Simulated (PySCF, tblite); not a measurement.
# C9H12S: changes of charge, electronic excitations, part 2 of 3

tblite 0.8.0 and PySCF 2.14.0. Atoms count from 0. Earlier steps stand in the parts before.

## 8. Vibrational analysis with GFN2-xTB

What the job is given:

```
{"job": {"kind": "ir", "xc": "GFN2-xTB", "basis": "xTB"}, "charge": 1, "multiplicity": 2}
C     -2.354987     0.309396    -0.938990
C     -2.204338     0.310596     0.573583
C     -2.249476    -1.064685     1.220328
S     -0.730143     1.279279     1.113451
C      0.755339     0.613420     0.520357
C      0.917347    -0.571609    -0.216055
C      2.177574    -0.958068    -0.614171
C      3.293309    -0.181383    -0.295917
C      3.143078     0.994277     0.438445
C      1.891663     1.390047     0.848217
H     -2.292130     1.319184    -1.337900
H     -3.338796    -0.086345    -1.183860
H     -1.612186    -0.307673    -1.435221
H     -2.998046     0.928052     1.007704
H     -2.131018    -0.992933     2.299069
H     -1.491915    -1.738091     0.831047
H     -3.224867    -1.503838     1.019846
H      0.072527    -1.188957    -0.468407
H      2.300848    -1.870792    -1.176581
H      4.274441    -0.494235    -0.617986
H      4.006580     1.592411     0.684292
H      1.758059     2.296689     1.418491
```

The log of the run:

```text
mode    cm-1     km/mol
  1      28.5      0.17
  2      80.3      0.13
  3     126.5      0.03
  4     135.3      0.07
  5     174.9      0.06
  6     181.7      0.37
  7     227.2      0.26
  8     264.4      0.10
  9     341.1      0.41
 10     355.3      0.08
 11     382.2      0.54
 12     383.7      2.48
 13     480.8      3.17
 14     571.3      2.12
 15     589.6      9.39
 16     611.5     12.03
 17     700.5      0.20
 18     736.3     40.82
 19     820.1      0.14
 20     903.2      1.48
 21     907.1      0.83
 22     923.6      0.57
 23     930.0      0.62
 24     953.7      1.54
 25     960.6      2.75
 26     965.1      0.07
 27    1053.3     45.17
 28    1061.9     59.37
 29    1071.7      6.18
 30    1112.9      6.65
 31    1132.0      1.13
 32    1143.8      6.12
 33    1166.5      0.24
 34    1191.0      0.98
 35    1239.4     19.89
 36    1252.9      0.89
 37    1277.0      0.21
 38    1331.3      3.98
 39    1392.2      7.69
 40    1403.7     21.52
 41    1409.2     19.85
 42    1418.8      1.56
 43    1460.9      6.88
 44    1470.8      4.45
 45    1471.9     11.09
 46    1479.9     23.18
 47    1491.6      2.12
 48    1556.6     67.37
 49    2940.8      0.74
 50    3038.2      1.30
 51    3041.9      0.30
 52    3050.6      5.46
 53    3050.7      3.91
 54    3065.5      1.78
 55    3069.0     13.19
 56    3096.6      0.50
 57    3101.1      0.28
 58    3107.5      0.09
 59    3113.9      1.69
 60    3130.1      0.00
ZPE 473.304  H(298)-E 504.790  G(298)-E 376.673 kJ/mol  S 429.71 J/(mol K)
```

The strongest bands and the atoms that carry them (share of the mass-weighted mode):

```tsv
cm⁻¹	km/mol	atoms
736	40.8	H19 18 %, H18 16 %, H20 13 %, C4 12 %
1053	45.2	C4 16 %, H17 13 %
1062	59.4	C7 20 %, C6 15 %, C8 15 %
1239	19.9	H13 61 %
1404	21.5	H16 16 %, H11 15 %, H14 15 %, H10 14 %
1409	19.9	C6 23 %, C9 13 %, C4 12 %, C8 12 %
1480	23.2	H14 24 %, H10 23 %, H16 13 %, H11 12 %
1557	67.4	C6 26 %, C8 25 %, C9 21 %, C5 16 %
```

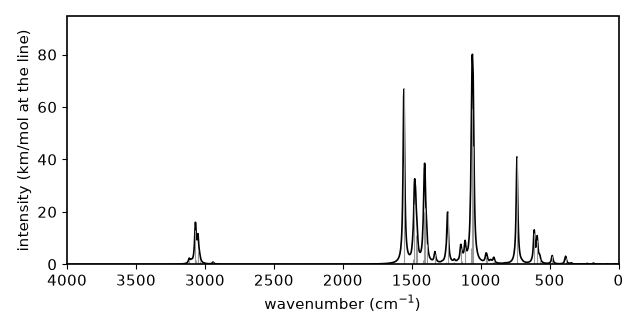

The infrared spectrum from these modes, unscaled. Lines are broadened to a width of 14 cm⁻¹ (Lorentzian).

## 9. Relaxing the molecule at PBE0-D3(BJ)/def2-SVP

This step treats C₉H₁₂S+ (doublet), labelled `CC(C)S[C]1C=CC=C[CH+]1` (the label fixes atoms and charge, not where charge and spin sit).

The job, as its differences from that of step 8:

```diff
@@ -1,2 +1,2 @@
-{"job": {"kind": "ir", "xc": "GFN2-xTB", "basis": "xTB"}, "charge": 1, "multiplicity": 2}
+{"job": {"xc": "PBE0", "basis": "def2-SVP", "d3": "d3bj", "grid": 1, "kind": "geom"}, "charge": 1, "multiplicity": 2}
 C     -2.354987     0.309396    -0.938990
```

The log of the run:

```text
step   0  E = -747.18178129  max force = 0.015825
step   1  E = -747.18430593  max force = 0.004060
step   2  E = -747.18437173  max force = 0.000707
step   3  E = -747.18438802  max force = 0.000819
step   4  E = -747.18439920  max force = 0.000171
optimisation converged
```

It took 3.4 min on 1 thread of Arm Neoverse V1, shared host; peak memory 1.3 GiB.

The steps of the relaxation:

```tsv
step	energy from step 0 (eV)	largest force component (eV/Å)
0	0.0000	0.8138
1	-0.0687	0.2088
2	-0.0705	0.0364
3	-0.0709	0.0421
4	-0.0712	0.0088
```

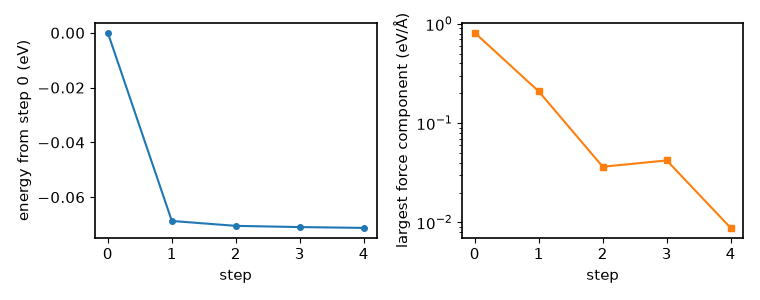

Energy and largest force along the relaxation.

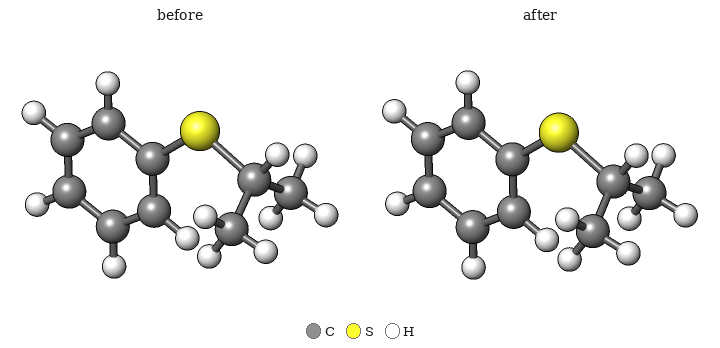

The geometry before (left) and after (right).

Close pairs (by a distance rule), those that changed most:

```tsv
bond	before (Å)	after (Å)	change (Å)
S3–C4	1.733	1.706	-0.027
C4–C5	1.405	1.420	+0.015
C9–H21	1.079	1.093	+0.014
C7–H19	1.079	1.093	+0.014
C4–C9	1.415	1.428	+0.013
C8–H20	1.079	1.092	+0.013
C6–H18	1.079	1.092	+0.013
C2–H16	1.088	1.101	+0.012
```

The final coordinates are the input of the step that follows.

```tsv
at the end point	value
rotational constants (GHz, main isotopes)	2.324, 0.720, 0.627
⟨S²⟩	0.770
```

## 10. Single point (C₉H₁₂S): wB97X-D3(BJ)/ma-def2-SVP

Geometry: PBE0-D3(BJ)/def2-SVP, that of another charge or spin state.

What the job is given:

```
{"job": {"kind": "sp", "xc": "wB97X", "basis": "ma-def2-SVP", "d3": "d3bj", "grid": 2}, "charge": 0, "multiplicity": 1}
C     -2.379208     0.275538    -0.951758
C     -2.171793     0.277291     0.556448
C     -2.189847    -1.083876     1.237780
S     -0.738583     1.305137     1.065801
C      0.731987     0.647210     0.504622
C      0.895097    -0.547877    -0.244858
C      2.162236    -0.938674    -0.623497
C      3.283492    -0.162986    -0.272518
C      3.133218     1.018423     0.468889
C      1.874316     1.427022     0.858872
H     -2.361388     1.291664    -1.370106
H     -3.372456    -0.151782    -1.156923
H     -1.638838    -0.334385    -1.485982
H     -2.959535     0.901976     1.012611
H     -2.060615    -1.000278     2.325886
H     -1.426904    -1.770584     0.847854
H     -3.173882    -1.541005     1.053280
H      0.034603    -1.153733    -0.519763
H      2.296177    -1.856465    -1.199399
H      4.280347    -0.486396    -0.581246
H      4.007608     1.614132     0.737210
H      1.740915     2.345425     1.436580
```

The log of the run:

```text
coarse grid: 18840 points
cycle   1  E = -748.0861282539  dE =  1.863e+00  |g| = 3.377e-01  |ddm| = 1.058e+01
cycle   2  E = -748.1181376619  dE = -3.201e-02  |g| = 2.097e-01  |ddm| = 4.025e+00
cycle   3  E = -748.1280972607  dE = -9.960e-03  |g| = 6.120e-02  |ddm| = 1.120e+00
cycle   4  E = -748.1291887545  dE = -1.091e-03  |g| = 2.142e-02  |ddm| = 5.165e-01
cycle   5  E = -748.1293180167  dE = -1.293e-04  |g| = 5.014e-03  |ddm| = 8.048e-02
cycle   6  E = -748.1293266090  dE = -8.592e-06  |g| = 1.627e-03  |ddm| = 3.542e-02
final grid: 177088 points
cycle   7  E = -748.2095067170  dE = -2.355e-05  |g| = 2.951e-03  |ddm| = 1.720e-01
cycle   8  E = -748.2095078681  dE = -1.151e-06  |g| = 2.308e-03  |ddm| = 2.683e-02
cycle   9  E = -748.2095092161  dE = -1.348e-06  |g| = 2.780e-04  |ddm| = 7.311e-03
cycle  10  E = -748.2095092397  dE = -2.360e-08  |g| = 1.985e-04  |ddm| = 2.699e-03
cycle  11  E = -748.2095092523  dE = -1.261e-08  |g| = 2.899e-05  |ddm| = 9.181e-04
cycle  12  E = -748.2095092532  dE = -9.243e-10  |g| = 1.245e-05  |ddm| = 3.153e-04
converged SCF energy = -748.2095092532
```

Run time: 26 s. Hardware: 1 thread of Arm Neoverse V1, shared host; peak memory 1.3 GiB.

## 11. Single point (C₉H₁₂S+ (doublet), CC(C)S[C]1C=CC=C[CH+]1): wB97X-D3(BJ)/ma-def2-SVP

Geometry: PBE0-D3(BJ)/def2-SVP.

The job, as its differences from that of step 10:

```diff
@@ -1,2 +1,2 @@
-{"job": {"kind": "sp", "xc": "wB97X", "basis": "ma-def2-SVP", "d3": "d3bj", "grid": 2}, "charge": 0, "multiplicity": 1}
+{"job": {"kind": "sp", "xc": "wB97X", "basis": "ma-def2-SVP", "d3": "d3bj", "grid": 2}, "charge": 1, "multiplicity": 2}
 C     -2.379208     0.275538    -0.951758
```

The log of the run:

```text
final grid: 177088 points
cycle   1  E = -747.9154270185  dE = -2.285e-02  |g| = 1.398e-01  |ddm| = 1.548e+00
cycle   2  E = -747.9198381750  dE = -4.411e-03  |g| = 1.144e-01  |ddm| = 1.170e+00
cycle   3  E = -747.9269888278  dE = -7.151e-03  |g| = 2.202e-02  |ddm| = 4.645e-01
cycle   4  E = -747.9273446246  dE = -3.558e-04  |g| = 7.272e-03  |ddm| = 6.231e-02
cycle   5  E = -747.9275381507  dE = -1.935e-04  |g| = 4.381e-03  |ddm| = 6.225e-02
cycle   6  E = -747.9275986181  dE = -6.047e-05  |g| = 2.490e-03  |ddm| = 2.616e-02
cycle   7  E = -747.9276325741  dE = -3.396e-05  |g| = 1.051e-03  |ddm| = 2.374e-02
cycle   8  E = -747.9276382215  dE = -5.647e-06  |g| = 4.269e-04  |ddm| = 9.657e-03
cycle   9  E = -747.9276389032  dE = -6.817e-07  |g| = 2.151e-04  |ddm| = 3.747e-03
cycle  10  E = -747.9276390333  dE = -1.301e-07  |g| = 1.260e-04  |ddm| = 1.497e-03
cycle  11  E = -747.9276390923  dE = -5.896e-08  |g| = 6.849e-05  |ddm| = 8.238e-04
cycle  12  E = -747.9276391166  dE = -2.432e-08  |g| = 3.975e-05  |ddm| = 6.287e-04
cycle  13  E = -747.9276391252  dE = -8.564e-09  |g| = 2.225e-05  |ddm| = 3.781e-04
converged SCF energy = -747.9276391252
```

It took 55 s on 1 thread of Arm Neoverse V1, shared host; peak memory 1.6 GiB.

## 12. Single point (C9H12S): wB97X-D3(BJ)/ma-def2-SVP in N,N-dimethylformamide

Geometry: PBE0-D3(BJ)/def2-SVP.

What the job is given:

```
{"job": {"kind": "sp", "xc": "wB97X", "basis": "ma-def2-SVP", "d3": "d3bj", "grid": 2, "solvent": "N,N-dimethylformamide"}, "charge": 0, "multiplicity": 1}
C     -2.073343     1.071134    -0.628513
C     -2.118955     0.238275     0.640790
C     -2.106357    -1.254999     0.364049
S     -0.825192     0.738542     1.854604
C      0.669719     0.338551     0.977708
C      1.257700    -0.923932     1.124008
C      2.440331    -1.230083     0.453237
C      3.049957    -0.276280    -0.361290
C      2.477657     0.987986    -0.498718
C      1.294919     1.297054     0.170737
H     -2.120688     2.146227    -0.403469
H     -2.921131     0.814368    -1.284523
H     -1.146882     0.877728    -1.191632
H     -3.031388     0.492727     1.207086
H     -2.178121    -1.834718     1.295430
H     -1.181337    -1.550647    -0.155267
H     -2.954404    -1.530320    -0.284044
H      0.778848    -1.659766     1.773399
H      2.890800    -2.218531     0.571710
H      3.978240    -0.516800    -0.884938
H      2.957809     1.741427    -1.127813
H      0.845502     2.288027     0.078890
```

The log of the run:

```text
final grid: 177088 points
cycle   1  E = -748.2269473177  dE = -8.083e-04  |g| = 1.475e-02  |ddm| = 1.418e+00
cycle   2  E = -748.2270397026  dE = -9.238e-05  |g| = 8.451e-03  |ddm| = 6.847e-01
cycle   3  E = -748.2270634150  dE = -2.371e-05  |g| = 3.074e-03  |ddm| = 7.420e-02
cycle   4  E = -748.2270689252  dE = -5.510e-06  |g| = 1.176e-03  |ddm| = 1.314e-01
cycle   5  E = -748.2270695959  dE = -6.707e-07  |g| = 2.789e-04  |ddm| = 2.769e-02
cycle   6  E = -748.2270696297  dE = -3.388e-08  |g| = 9.426e-05  |ddm| = 4.586e-03
cycle   7  E = -748.2270696345  dE = -4.770e-09  |g| = 2.817e-05  |ddm| = 2.474e-03
converged SCF energy = -748.2270696345
```

Run time: 24 s. Hardware: 1 thread of Arm Neoverse V1, shared host; peak memory 1.5 GiB.

## 13. Single point (C₉H₁₂S+ (doublet), CC(C)S[C]1C=CC=C[CH+]1): wB97X-D3(BJ)/ma-def2-SVP in N,N-dimethylformamide

Geometry: PBE0-D3(BJ)/def2-SVP.

What the job is given:

```
{"job": {"kind": "sp", "xc": "wB97X", "basis": "ma-def2-SVP", "d3": "d3bj", "grid": 2, "solvent": "N,N-dimethylformamide"}, "charge": 1, "multiplicity": 2}
C     -2.379208     0.275538    -0.951758
C     -2.171793     0.277291     0.556448
C     -2.189847    -1.083876     1.237780
S     -0.738583     1.305137     1.065801
C      0.731987     0.647210     0.504622
C      0.895097    -0.547877    -0.244858
C      2.162236    -0.938674    -0.623497
C      3.283492    -0.162986    -0.272518
C      3.133218     1.018423     0.468889
C      1.874316     1.427022     0.858872
H     -2.361388     1.291664    -1.370106
H     -3.372456    -0.151782    -1.156923
H     -1.638838    -0.334385    -1.485982
H     -2.959535     0.901976     1.012611
H     -2.060615    -1.000278     2.325886
H     -1.426904    -1.770584     0.847854
H     -3.173882    -1.541005     1.053280
H      0.034603    -1.153733    -0.519763
H      2.296177    -1.856465    -1.199399
H      4.280347    -0.486396    -0.581246
H      4.007608     1.614132     0.737210
H      1.740915     2.345425     1.436580
```

The log of the run:

```text
final grid: 177088 points
cycle   1  E = -748.0023971940  dE = -5.746e-04  |g| = 1.142e-02  |ddm| = 7.073e-01
cycle   2  E = -748.0024559377  dE = -5.874e-05  |g| = 8.095e-03  |ddm| = 2.235e-01
cycle   3  E = -748.0024959816  dE = -4.004e-05  |g| = 1.763e-03  |ddm| = 3.833e-02
cycle   4  E = -748.0025013586  dE = -5.377e-06  |g| = 9.234e-04  |ddm| = 2.423e-02
cycle   5  E = -748.0025028697  dE = -1.511e-06  |g| = 4.935e-04  |ddm| = 6.440e-03
cycle   6  E = -748.0025042753  dE = -1.406e-06  |g| = 3.587e-04  |ddm| = 5.302e-03
cycle   7  E = -748.0025050751  dE = -7.998e-07  |g| = 1.568e-04  |ddm| = 4.861e-03
cycle   8  E = -748.0025052279  dE = -1.528e-07  |g| = 6.235e-05  |ddm| = 2.596e-03
cycle   9  E = -748.0025052419  dE = -1.396e-08  |g| = 2.158e-05  |ddm| = 1.112e-03
cycle  10  E = -748.0025052434  dE = -1.560e-09  |g| = 1.138e-05  |ddm| = 1.780e-04
converged SCF energy = -748.0025052434
```

It took 46 s on 1 thread of Arm Neoverse V1, shared host; peak memory 1.5 GiB.

## 14. Changes of charge: wB97X-D3(BJ)/ma-def2-SVP

This step combines the energies above: geometries from PBE0-D3(BJ)/def2-SVP, zero-point and thermal terms from GFN2-xTB.

What the job is given:

```
{"job": {"kind": "rx", "dirs": [1], "geom": {"xc": "PBE0", "basis": "def2-SVP", "d3": "d3bj", "grid": 1}, "level": {"xc": "wB97X", "basis": "ma-def2-SVP", "d3": "d3bj", "solvents": ["N,N-dimethylformamide"]}}, "charge": 0, "multiplicity": 1}
C     -2.073343     1.071134    -0.628513
C     -2.118955     0.238275     0.640790
C     -2.106357    -1.254999     0.364049
S     -0.825192     0.738542     1.854604
C      0.669719     0.338551     0.977708
C      1.257700    -0.923932     1.124008
C      2.440331    -1.230083     0.453237
C      3.049957    -0.276280    -0.361290
C      2.477657     0.987986    -0.498718
C      1.294919     1.297054     0.170737
H     -2.120688     2.146227    -0.403469
H     -2.921131     0.814368    -1.284523
H     -1.146882     0.877728    -1.191632
H     -3.031388     0.492727     1.207086
H     -2.178121    -1.834718     1.295430
H     -1.181337    -1.550647    -0.155267
H     -2.954404    -1.530320    -0.284044
H      0.778848    -1.659766     1.773399
H      2.890800    -2.218531     0.571710
H      3.978240    -0.516800    -0.884938
H      2.957809     1.741427    -1.127813
H      0.845502     2.288027     0.078890
```

Output (the driver's rows laid out field by field):

```text
ionisation and electron attachment, wB97X-D3(BJ)/ma-def2-SVP // PBE0-D3(BJ)/def2-SVP

row 1
  change                  oxidation
  charge                  1
  multiplicity            2
  vertical_ev             8.626
  vertical_s2             0.754
  formula                 C9H12S
  smiles                  CC(C)S[C]1C=CC=C[CH+]1
  kept                    yes
  pieces                  1
  point_group             C1
  adiabatic_electronic_ev 7.9619
  adiabatic_ev            7.9224
  free_energy_ev          7.8855
  s2                      0.785
  bonds_moved             3 4 1.779 1.706; 4 9 1.4 1.428; 4 5 1.4 1.42; 5 6 1.394 1.379
  spin_on                 3 S 0.555; 7 C 0.276; 9 C 0.184; 5 C 0.141
  charge_moved            3 S 0.452; 7 C 0.094
  vertical_back_ev        7.6701
  relaxation_parent_ev    0.2918
  relaxation_ion_ev       0.6641
  reorganisation_ev       0.9559
  solution                solvent N,N-dimethylformamide, absolute_potential_v 6.0343, solvation_parent_kj -17.95, solvation_ion_kj -196.56
```

Wall time 10 min (1 thread of Arm Neoverse V1, shared host); peak memory 1.5 GiB.

Energy taken up on oxidation, or given off on reduction (eV; adiabatic with zero-point energy):

```tsv
change	product	vertical	adiabatic	free energy	reorganisation	⟨S²⟩
oxidation (multiplicity 2)	CC(C)S[C]1C=CC=C[CH+]1	8.63	7.92	7.89	0.96	0.79
```

On oxidation to multiplicity 2 charge changes most on S3 (+0.45 e), C7 (+0.09 e); the spin sits on S3 (0.56), C7 (0.28), C9 (0.18); the bond S3–C4 goes from 1.779 to 1.706 Å; the absolute potential is 6.03 V in N,N-dimethylformamide.

## 15. Electronic excitations: TDDFT B3LYP/def2-SVPD

The job, as its differences from that of step 14:

```diff
@@ -1,2 +1,2 @@
-{"job": {"kind": "rx", "dirs": [1], "geom": {"xc": "PBE0", "basis": "def2-SVP", "d3": "d3bj", "grid": 1}, "level": {"xc": "wB97X", "basis": "ma-def2-SVP", "d3": "d3bj", "solvents": ["N,N-dimethylformamide"]}}, "charge": 0, "multiplicity": 1}
+{"job": {"kind": "uv", "xc": "B3LYP", "basis": "def2-SVPD", "nstates": 6, "ntriplets": 0}, "charge": 0, "multiplicity": 1}
 C     -2.073343     1.071134    -0.628513
```

With the program's defaults for keys left out, this is: TDDFT B3LYP/def2-SVPD, vertical, gas phase, core orbitals frozen in the response.

The log of the run:

```text
coarse grid: 18840 points
cycle   1  E = -747.8761867556  dE =  1.133e+00  |g| = 4.495e-01  |ddm| = 1.798e+01
cycle   2  E = -747.8647000317  dE =  1.149e-02  |g| = 5.090e-01  |ddm| = 3.170e+00
cycle   3  E = -747.9347576332  dE = -7.006e-02  |g| = 5.446e-02  |ddm| = 1.587e+00
cycle   4  E = -747.9353727535  dE = -6.151e-04  |g| = 3.027e-02  |ddm| = 2.898e-01
cycle   5  E = -747.9356191652  dE = -2.464e-04  |g| = 9.352e-03  |ddm| = 1.448e-01
cycle   6  E = -747.9356391519  dE = -1.999e-05  |g| = 3.913e-03  |ddm| = 4.220e-02
cycle   7  E = -747.9356432587  dE = -4.107e-06  |g| = 7.217e-04  |ddm| = 1.307e-02
final grid: 177088 points
cycle   8  E = -748.0427574323  dE = -6.696e-05  |g| = 5.785e-03  |ddm| = 4.401e-01
cycle   9  E = -748.0427514623  dE =  5.970e-06  |g| = 7.466e-03  |ddm| = 4.075e-02
cycle  10  E = -748.0427664912  dE = -1.503e-05  |g| = 7.170e-04  |ddm| = 2.163e-02
cycle  11  E = -748.0427666216  dE = -1.304e-07  |g| = 3.178e-04  |ddm| = 3.559e-03
cycle  12  E = -748.0427666455  dE = -2.393e-08  |g| = 1.365e-04  |ddm| = 1.500e-03
cycle  13  E = -748.0427666505  dE = -5.008e-09  |g| = 2.901e-05  |ddm| = 4.833e-04
cycle  14  E = -748.0427666507  dE = -1.919e-10  |g| = 9.240e-06  |ddm| = 1.223e-04
converged SCF energy = -748.0427666507

Static polarisability (au): isotropic 127.602, principal 100.032 124.839 157.934

Singlet excitations
state   eV       nm        f      main configurations
  1   4.3043    288.0   0.00019   H->L 0.99
  2   4.7458    261.3   0.00199   H->L+1 1.00
  3   5.2327    236.9   0.00094   H-2->L 0.51, H-1->L+1 0.49
  4   5.7146    217.0   0.15083   H-1->L 0.82, H-2->L+1 0.15
  5   5.7493    215.7   0.00652   H->L+2 0.74, H->L+4 0.12, H->L+3 0.09
  6   5.8675    211.3   0.01403   H->L+3 0.77, H->L+2 0.16
```

Wall time 78 s (1 thread of Arm Neoverse V1, shared host); peak memory 1.4 GiB.

The orbitals next to the gap, with their largest atomic shares:

```tsv
orbital	eV	atoms
HOMO−3	-8.66	S3 39 %, C4 12 %, C1 9 %
HOMO−2	-7.28	C6 20 %, C8 20 %, C9 20 %
HOMO−1	-7.07	C4 20 %, C7 20 %, S3 12 %
HOMO	-6.25	S3 71 %, C4 8 %, C1 7 %
LUMO	-0.92	C7 20 %, C4 20 %, C9 10 %
LUMO+1	-0.64	C8 19 %, C6 19 %, C5 18 %
LUMO+2	0.32	S3 11 %, C2 8 %, C0 8 %
```

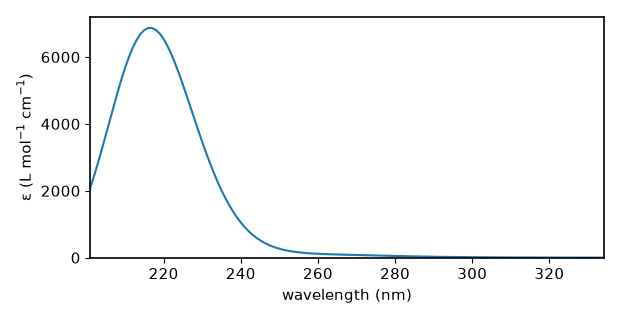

Absorption spectrum: each of the 6 states is a Gaussian band of 0.4 eV half-width at 1/e. Beyond the last state computed it falls off for lack of states.

Further results of this job:

```tsv
property	computed
dipole moment (D)	1.84
polarisability (Å³)	18.91
HOMO–LUMO gap (eV)	5.32
−ε(HOMO) (eV)	6.25
```

## 16. Spectra of the species

The job, as its differences from that of step 15:

```diff
@@ -1,2 +1,2 @@
-{"job": {"kind": "uv", "xc": "B3LYP", "basis": "def2-SVPD", "nstates": 6, "ntriplets": 0}, "charge": 0, "multiplicity": 1}
+{"job": {"kind": "rx", "dirs": [1], "geom": {"xc": "PBE0", "basis": "def2-SVP", "d3": "d3bj", "grid": 1}, "level": {"xc": "wB97X", "basis": "ma-def2-SVP", "d3": "d3bj", "solvents": ["N,N-dimethylformamide"]}, "spectra": true}, "charge": 0, "multiplicity": 1}
 C     -2.073343     1.071134    -0.628513
```

The log of the run:

```text
uv CC(C)Sc1ccccc1 +0: TDDFT B3LYP/def2-SVPD, vertical, gas phase, core orbitals frozen in the response
```

It took 78 s on 1 thread of Arm Neoverse V1, shared host; peak memory 1.4 GiB.

This step only lists the spectra that were run on the species above.

## 17. Single point (C9H12S): wB97X-D3(BJ)/STO-3G

Geometry: PBE0-D3(BJ)/def2-SVP.

The job, as its differences from that of step 16:

```diff
@@ -1,2 +1,2 @@
-{"job": {"kind": "rx", "dirs": [1], "geom": {"xc": "PBE0", "basis": "def2-SVP", "d3": "d3bj", "grid": 1}, "level": {"xc": "wB97X", "basis": "ma-def2-SVP", "d3": "d3bj", "solvents": ["N,N-dimethylformamide"]}, "spectra": true}, "charge": 0, "multiplicity": 1}
+{"job": {"kind": "sp", "xc": "wB97X", "basis": "STO-3G", "d3": "d3bj", "grid": 2}, "charge": 0, "multiplicity": 1}
 C     -2.073343     1.071134    -0.628513
```

The log of the run:

```text
coarse grid: 18840 points
cycle   1  E = -740.0005652528  dE =  1.780e+00  |g| = 2.958e-01  |ddm| = 6.199e+00
cycle   2  E = -740.0367660300  dE = -3.620e-02  |g| = 1.384e-01  |ddm| = 7.271e-01
cycle   3  E = -740.0424280602  dE = -5.662e-03  |g| = 3.430e-02  |ddm| = 2.230e-01
cycle   4  E = -740.0428500213  dE = -4.220e-04  |g| = 8.769e-03  |ddm| = 6.352e-02
cycle   5  E = -740.0428745823  dE = -2.456e-05  |g| = 2.957e-03  |ddm| = 1.531e-02
cycle   6  E = -740.0428775627  dE = -2.980e-06  |g| = 4.552e-04  |ddm| = 4.592e-03
final grid: 177088 points
cycle   7  E = -740.0187941988  dE = -6.796e-06  |g| = 6.980e-04  |ddm| = 6.898e-03
cycle   8  E = -740.0187944073  dE = -2.086e-07  |g| = 3.018e-04  |ddm| = 1.567e-03
cycle   9  E = -740.0187944328  dE = -2.550e-08  |g| = 1.444e-04  |ddm| = 5.815e-04
cycle  10  E = -740.0187944404  dE = -7.512e-09  |g| = 2.337e-05  |ddm| = 2.447e-04
converged SCF energy = -740.0187944404
```

It took 4.3 s on 1 thread of Arm Neoverse V1, shared host; peak memory 0.78 GiB.

The run ended normally, but its values are not to be used for the molecule: the basis STO-3G is minimal.

(Part 2 of 3 ends here.)
